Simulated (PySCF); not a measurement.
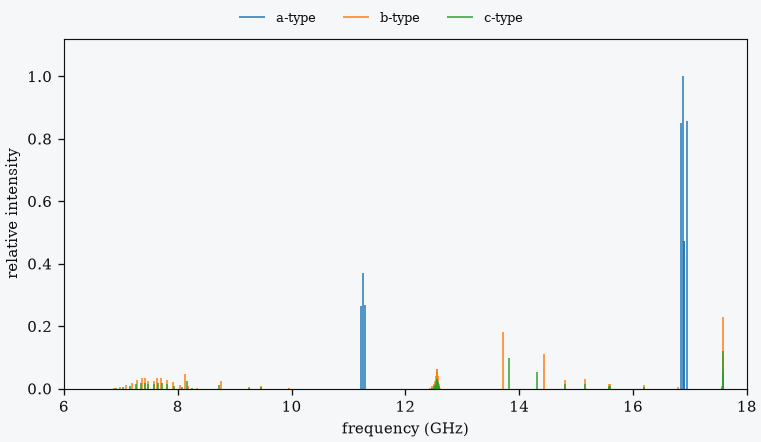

C₂H₄F₃N, SMILES NCC(F)(F)F. Simulated rotational absorption lines between 6 and 18 GHz at 3 K: rigid rotor with the equilibrium constants and dipole of one optimised conformer (PBE0-D3(BJ)/def2-SVP, PySCF), commonest isotopes; no centrifugal distortion, hyperfine structure, internal rotation or nuclear-spin weights; lines within 1 MHz of each other are summed. Lines of different type are drawn apart.

> What are the rotational constants, and what kind of rotor is it?

Rotational constants A, B, C = 5.327, 2.832, 2.797 GHz; Ray's κ = −0.97, a near-prolate asymmetric top.

> Assign the strongest lines, as J(Ka,Kc).

```csv
GHz,upper,lower,type,relative intensity
16.89,"3(0,3)","2(0,2)",a,1.00
16.94,"3(1,2)","2(1,1)",a,0.86
16.83,"3(1,3)","2(1,2)",a,0.85
16.89,"3(2,1)","2(2,0)",a,0.47
```

Note: coarse grid, loose stop and no frequency check, small forces are noise and the end may be a saddle.

The PBE0-D3(BJ)/def2-SVP geometry optimisation behind this (10 atoms in its input) needed 39 s of wall time on one thread of Intel Xeon Platinum 8375C, with a peak memory of 0.44 GiB. The host was shared with other jobs, which can slow a run.
